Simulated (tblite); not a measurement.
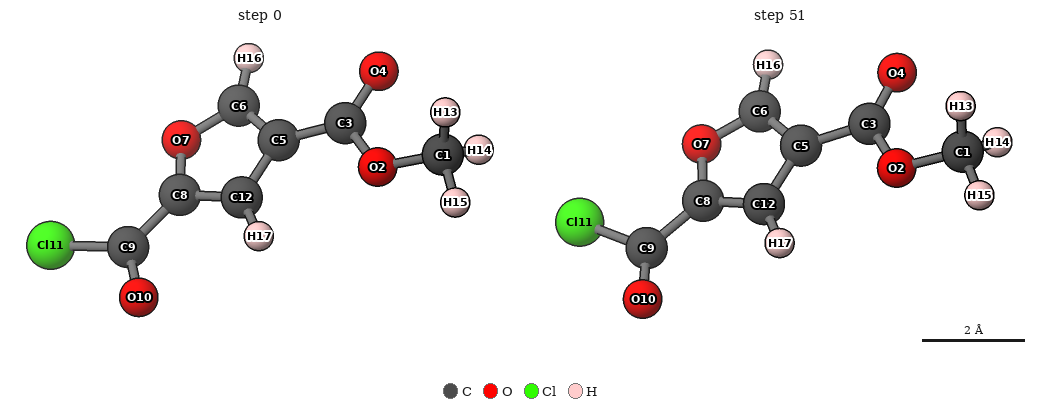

The structure of C₇H₅ClO₄ before (left) and after (right) a relaxation, at one scale.

A ball-and-stick model, seen at a tilt.

These are results of GFN2-xTB geometry optimisation, gas phase in tblite 0.8.0, not measurements. 

> Describe what moved and what it gained.

The largest move after the best rigid fit is that of Cl11, 0.53 Å. Largest moves by element: Cl 0.53 Å, O 0.35 Å, H 0.23 Å, C 0.18 Å. Among the contacts that change: C9–O10 1.280 → 1.191 Å, O2–C3 1.406 → 1.335 Å, C3–O4 1.265 → 1.204 Å, O7–C8 1.298 → 1.354 Å. Among the angles between lasting bonds that change: C8–C9–Cl11 123.4° → 112.1°, O7–C8–C9 131.2° → 121.4°, O2–C3–O4 115.8° → 124.4°. After 51 geometry steps the energy has fallen by 23.4 kcal/mol. Cost: 0.5 s on 1 thread of Intel(R) Xeon(R) Platinum 8488C, on a shared host.
